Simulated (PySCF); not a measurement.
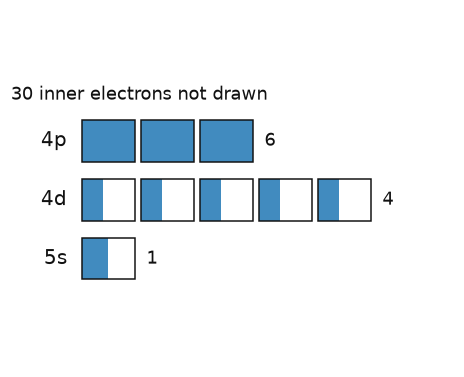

The outer shells of the nominal configuration: a box for each of the 2l + 1 orbitals, shaded by the share of the shell that is filled, with the electron count at the right.

Atomic calculation, with input and output: Tc²⁺

- system: Tc²⁺, configuration 1s2 2s2 2p6 3s2 3p6 3d10 4s2 4p6 4d4 5s1, multiplicity 6.
- method: unrestricted M06-L, x2c-QZVPPall, spin-free X2C-1e, Gaussian nucleus (PySCF)

**Input file**
```python
from pyscf import gto, scf, dft, mp, cc
import basis_set_exchange as bse
mol = gto.M(atom="Tc 0 0 0", charge=2, spin=5, symmetry="D2h",
            basis=gto.basis.parse(bse.get_basis("x2c-QZVPPall", elements=["Tc"], fmt="nwchem")),
            nucmod="G")
mf = dft.UKS(mol, xc="M06L").sfx2c1e()
mf.irrep_nelec = {'Ag': (8, 6), 'B1g': (2, 1), 'B2g': (2, 1), 'B3g': (2, 1), 'B1u': (3, 3), 'B2u': (3, 3), 'B3u': (3, 3)}
mf.kernel()
```

The script is an equivalent of what the driver set up; the driver started from orbitals of its own, so the log can be shorter than this script's would be, and it computed the properties (radii, ⟨L²⟩, response) afterwards. It held the occupations shell by shell, which the script's counts by irreducible representation don't always enforce.

**Log (extracts)**
```
damping factor = 0
level_shift factor = 0
DIIS = <class 'pyscf.scf.diis.CDIIS'>
diis_start_cycle = 1
diis_space = 10
diis_damp = 0
SCF conv_tol = 1e-09
SCF conv_tol_grad = None
number electrons alpha = 23  beta = 18
XC functionals = M06L
    Y. Zhao and D. G. Truhlar.,  J. Chem. Phys. 125, 194101 (2006)
    Y. Zhao and D. G. Truhlar.,  J. Chem. Phys. 125, 194101 (2006)
    Y. Zhao and D. G. Truhlar.,  Theor. Chem. Acc. 120, 215 (2008)
cycle= 1 E= -4284.1711605846  delta_E= -0.0104  |g|= 0.0274  |ddm|= 0.657
cycle= 2 E= -4284.17131806313  delta_E= -0.000157  |g|= 0.0145  |ddm|= 0.0546
cycle= 3 E= -4284.17136102758  delta_E= -4.3e-05  |g|= 0.00515  |ddm|= 0.0231
cycle= 4 E= -4284.17136361239  delta_E= -2.58e-06  |g|= 0.000414  |ddm|= 0.00369
cycle= 5 E= -4284.17136365795  delta_E= -4.56e-08  |g|= 4.54e-05  |ddm|= 0.00136
cycle= 6 E= -4284.17136365838  delta_E= -4.35e-10  |g|= 8.82e-05  |ddm|= 9.91e-05
cycle= 7 E= -4284.17136365847  delta_E= -9.37e-11  |g|= 2.13e-05  |ddm|= 7.7e-06
converged SCF energy = -4284.17136365847  <S^2> = 8.7506987  2S+1 = 6.0002329
```

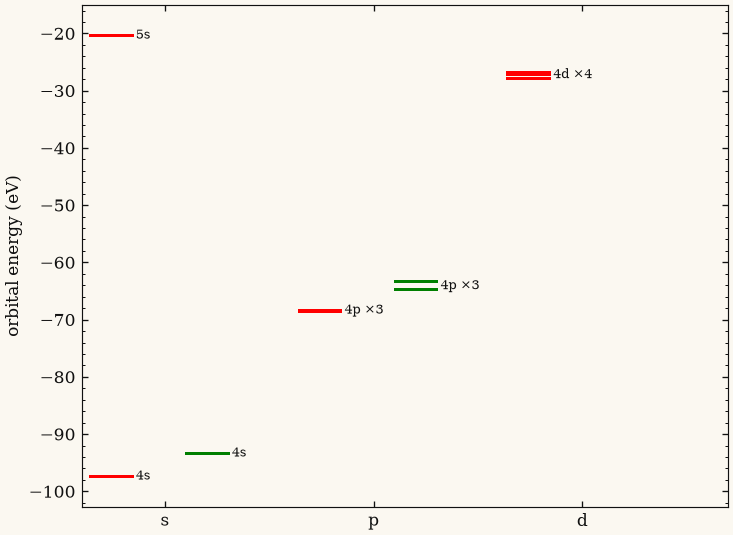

Orbital energies of the mean field, from the top down to −97.4 eV, by angular momentum, α spin at the left of each column and β at the right; ×n counts the orbitals under one label. Empty levels that the record names by l alone aren't drawn. The highest filled orbital is 5s α at −20.3 eV, the lowest empty one d α at −26.4 eV.

**Key numbers**

```tsv
quantity	value
outcome	converged
total energy	−4284.1714 hartree
⟨S²⟩	8.751
⟨L²⟩	6.01
SCF iterations	7
hardware	1 CPU thread, shared host
CPU time	9.8 s (integrals apart)
```

**Notes**

The driver held the occupations shell by shell, and empty d levels lie below the filled 5s. The script shown fixes the counts by irreducible representation only, so by itself it can fall to another configuration. This is not the ground configuration of the species.
